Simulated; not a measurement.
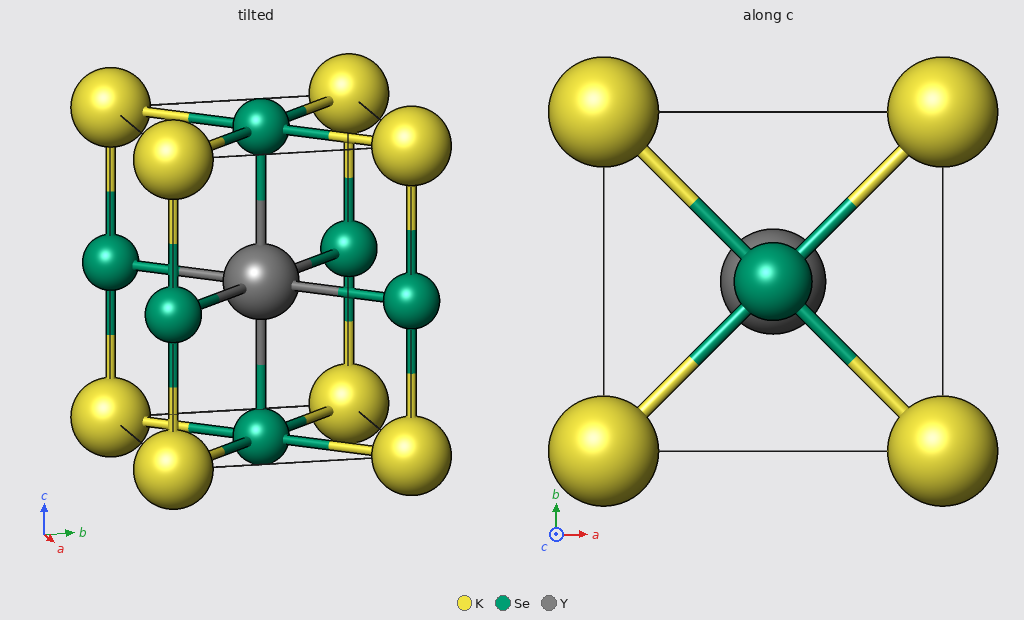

Ball-and-stick model, viewed slightly off an axis and along the c axis. The conventional unit cell is outlined; an atom on or near a face, edge or corner is repeated at each equivalent position.

KYSe₂, space group P4/mmm (No. 123), a = 4.551 Å, b = 4.551 Å, c = 5.868 Å, α = 90.00°, β = 90.00°, γ = 90.00°. Its origin is a structure type filled with these elements by a generator (whether the compound takes this form wasn't checked). The cell was then strained or its atoms displaced on purpose. It was run through an electronic-structure code as a DFT input.

This one geometry was computed with an electronic-structure code (DFT, plane waves, PAW) at three levels of theory: PBE, HSE06 and r2SCAN. It was relaxed with r2SCAN and then strained.

How does the band gap change with the level of theory?

PBE: a gap of 0.67 eV, direct; r2SCAN: a gap of 0.99 eV, direct; HSE06: a gap of 1.45 eV, direct.

Collect the results in a table.

| level | cutoff (eV) | k-mesh of the run's cell | gap (eV) | pressure (GPa) |
| --- | --- | --- | --- | --- |
| PBE | 420 | 6×6×4 | 0.67 | -3.0 |
| HSE06 | 420 | 4×4×4 | 1.45 | -3.7 |
| r2SCAN | 500 | 6×6×4 | 0.99 | -3.7 |

Gaps are taken on the k-mesh, the band path or extra points of each run.

Wall time of the runs with 4 atoms in the input: PBE single point, 2.3 s; r2SCAN single point, 7.3 s; HSE06 single point, 67 s. They ran on 4 threads (processor not recorded). Launch command: `dft run input.yaml --threads 4 --pin off --max-ram 3686MiB --backend cpu --events-out ev --progress --plain --runs-dir out`. This isn't a like-for-like benchmark. The program was a development build.
